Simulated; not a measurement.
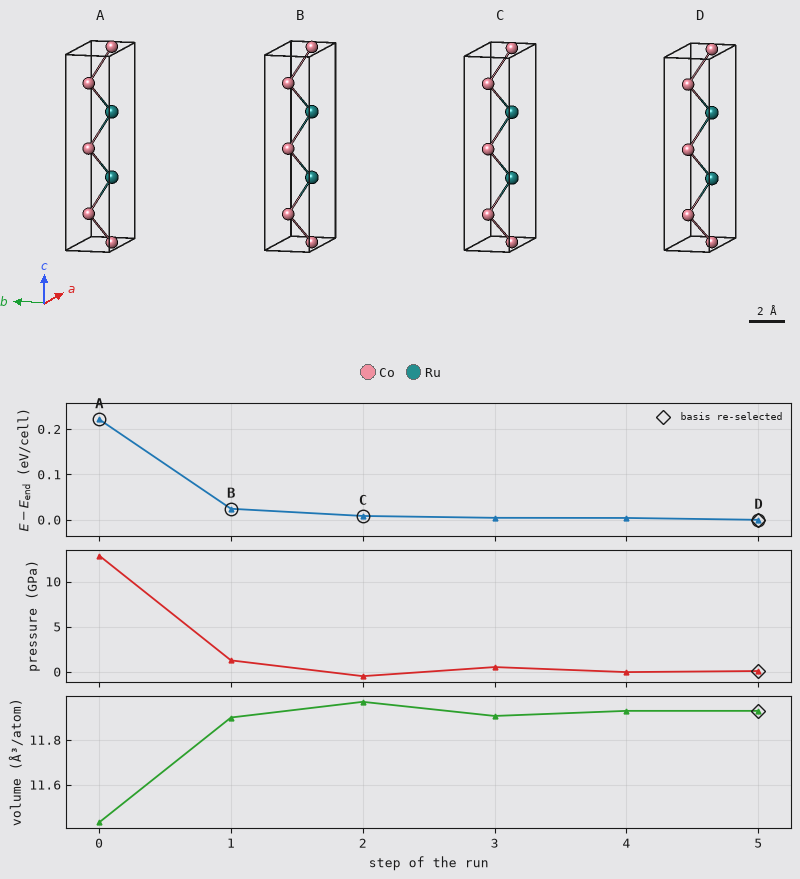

Frames of a relaxation of a crystal of Co2Ru (a generated structure, set up in P-6m2) (coarse preliminary run), marked on the history of the run. A ball-and-stick model of the cell of the calculation, seen from a free direction.

All numbers below come from DFT PBE, scalar-relativistic, plane waves, PAW. Set-up: plane-wave cutoff 420 eV; k-point mesh 6 × 6 × 2; occupations gaussian; smearing width 0.1 eV; collinear spin; cell and atoms relaxed; force threshold 0.04 eV/Å; at most 70 steps.

> Describe the path.

After 4 accepted moves (5 points after the start) the energy has fallen by 0.222 eV per cell of the calculation. The largest force component goes from 0.36 to 0.0066 eV/Å. The pressure goes from 12.89 to 0.09 GPa. The SCF was repeated once at an unchanged geometry on a basis and grid sized afresh for the cell, which shifted the energy by 4.1 meV per cell of the calculation at most. The largest moves relative to the cell, 0.060 Å, are those of Co atoms. By element the largest moves are Co 0.060 Å, Ru 0.047 Å. The volume changes by +4.4 %, with a = b 2.536 → 2.610 Å (+2.9 %), c 12.311 → 12.132 Å (−1.5 %). Some distances before and after: Co–Co 2.536 → 2.610 Å, Ru–Ru 2.536 → 2.610 Å, Co–Co 2.521 → 2.474 Å, Co–Ru 2.521 → 2.560 Å. The space group stays P-6m2 (No. 187). The program noted that the starting moments weren't kept. The run may lie on a higher electronic state than the lowest, so the end point isn't shown to be the ground-state structure. Energy changes below include the shifts from bases selected anew. From step 0 to 1: Co atoms move most (0.03 Å), volume +4.1 %, energy −0.197 eV per cell of the calculation. From step 1 to 2: volume +0.6 %, energy −15.9 meV per cell of the calculation. From step 2 to 5: Co atoms move most (0.02 Å), volume −0.3 %, energy −8.5 meV per cell of the calculation.

```json
{"step": "0", "E − E(0), meV/atom": "0.00", "largest force component, eV/Å": "0.3645", "pressure, GPa": "12.89", "volume, Å³/atom": "11.432", "note": ""}
{"step": "1", "E − E(0), meV/atom": "-32.88", "largest force component, eV/Å": "0.1277", "pressure, GPa": "1.27", "volume, Å³/atom": "11.900", "note": ""}
{"step": "2", "E − E(0), meV/atom": "-35.53", "largest force component, eV/Å": "0.0853", "pressure, GPa": "-0.48", "volume, Å³/atom": "11.970", "note": ""}
{"step": "3", "E − E(0), meV/atom": "-36.21", "largest force component, eV/Å": "0.0461", "pressure, GPa": "0.53", "volume, Å³/atom": "11.907", "note": ""}
{"step": "4", "E − E(0), meV/atom": "-36.26", "largest force component, eV/Å": "0.0064", "pressure, GPa": "-0.03", "volume, Å³/atom": "11.930", "note": ""}
{"step": "5", "E − E(0), meV/atom": "-36.95", "largest force component, eV/Å": "0.0066", "pressure, GPa": "0.09", "volume, Å³/atom": "11.930", "note": "same geometry, new basis"}
```

Limits of the set-up: the k-point mesh may be coarse for a cell with partly filled bands.

Cost: the PBE cell relaxation behind this (6 atoms in its input) took 1.9 min of wall time on 4 threads of Intel Xeon at 2.5 GHz (Skylake/Cascade Lake), with a peak memory of 0.53 GiB. Command: `dft run input.yaml --threads 4 --pin off --max-ram 8192MiB --backend cpu --events-out ev --progress --plain --runs-dir out`. The host was shared, and the program was a development build.
